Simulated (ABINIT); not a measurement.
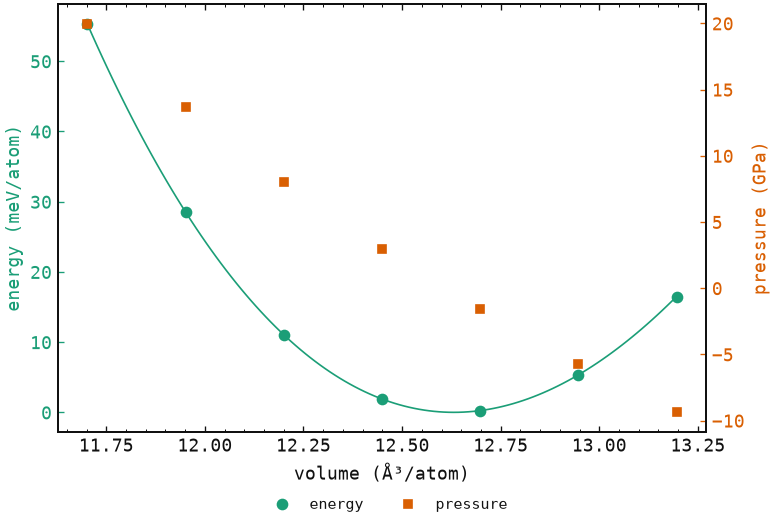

Plotted: energy and pressure against volume for TaO₂, space group R-3m (No. 166) (cell built by us, not taken from a database).

Structure:
```xyz
3
Lattice="1.5180 0.8764 4.6785 -1.5180 0.8764 4.6785 0.0000 -1.7529 4.6785" Properties=species:S:1:pos:R:3 pbc="T T T"
Ta    0.0000    0.0000    7.0177
O     0.0000    0.0000   10.5812
O     0.0000    0.0000    3.4543
```

Method: plane-wave DFT, no spin polarisation; energies at scaled volumes of the given cell, shape and fractions fixed, counted from the fit's minimum, third-order Birch-Murnaghan fit (ABINIT 10.8.3). Level: PBE.

- k mesh: 10×10×10
- occupations: Fermi–Dirac
- smearing width: 0.05 eV
- potentials: JTH PAW PBE v2.0
- wave cutoff: 625.9 eV
- program settings: ecut fine grid 1224.51 eV

> How stiff is the solid, and where is its volume at rest?

A third-order Birch–Murnaghan fit gives V0 = 12.63 Å³/atom, B0 = 226 GPa and B′ = 4.4.

> What does the pressure do across the range?

It falls from 19.96 GPa at volume 11.70 Å³/atom to −9.38 GPa at 13.20 Å³/atom, and changes sign near 12.61 Å³/atom.

Keep in mind: pressures at fixed basis lie under the slope of the energies; shape and atomic fractions are frozen while scaling, which makes layered, chain and framework solids too stiff.

The computed values:

```json
{"volume (Å³/atom)": "11.70", "energy (meV/atom)": "55.32", "pressure (GPa)": "19.96"}
{"volume (Å³/atom)": "11.95", "energy (meV/atom)": "28.57", "pressure (GPa)": "13.68"}
{"volume (Å³/atom)": "12.20", "energy (meV/atom)": "11.05", "pressure (GPa)": "8.04"}
{"volume (Å³/atom)": "12.45", "energy (meV/atom)": "1.91", "pressure (GPa)": "2.96"}
{"volume (Å³/atom)": "12.70", "energy (meV/atom)": "0.24", "pressure (GPa)": "-1.61"}
{"volume (Å³/atom)": "12.95", "energy (meV/atom)": "5.33", "pressure (GPa)": "-5.71"}
{"volume (Å³/atom)": "13.20", "energy (meV/atom)": "16.47", "pressure (GPa)": "-9.38"}
```

Cost: the PBE equation of state behind this (3 atoms in its input) took 24 min (wall time) on one thread of Arm Neoverse V1. Launch command: `abinit run.abi > log 2>&1`. The host was shared with other jobs, which can slow a run.
